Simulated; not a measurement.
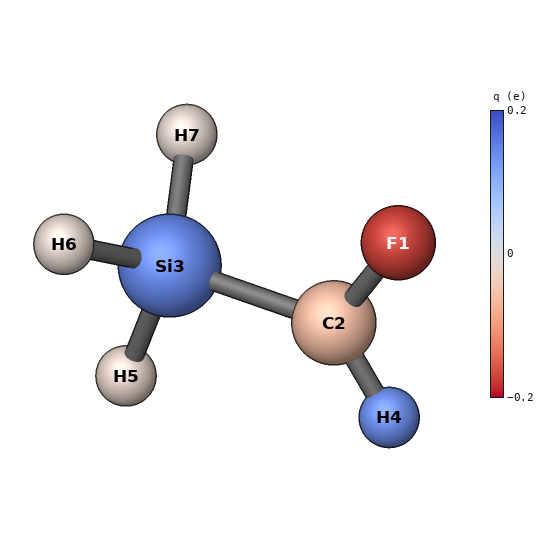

Atoms are coloured by their Mulliken charges. Charge 0, doublet. Computed geometry: PBE0-D4/def2-TZVP optimisation. No frequency run is at hand to confirm it as a minimum. Method: UKS PBE0-D4/def2-TZVP.

**Which atom carries the highest charge (most positive or least negative)?**

Si3 (0.14 e).

**And the lowest?**

F1 (−0.17 e).

List the Mulliken charges.

| atom | value (e) |
| --- | --- |
| F1 | −0.17 |
| C2 | −0.06 |
| Si3 | 0.14 |
| H4 | 0.13 |
| H5 | −0.02 |
| H6 | −0.01 |
| H7 | −0.01 |

Mulliken values depend strongly on the basis set and can even reverse the polarity of a bond.

Run time: the PBE0-D4/def2-TZVP run behind this (7 atoms in its input) took 17 s of wall time on 2 threads of Arm Neoverse V1. The host was shared, and the program was a development build.
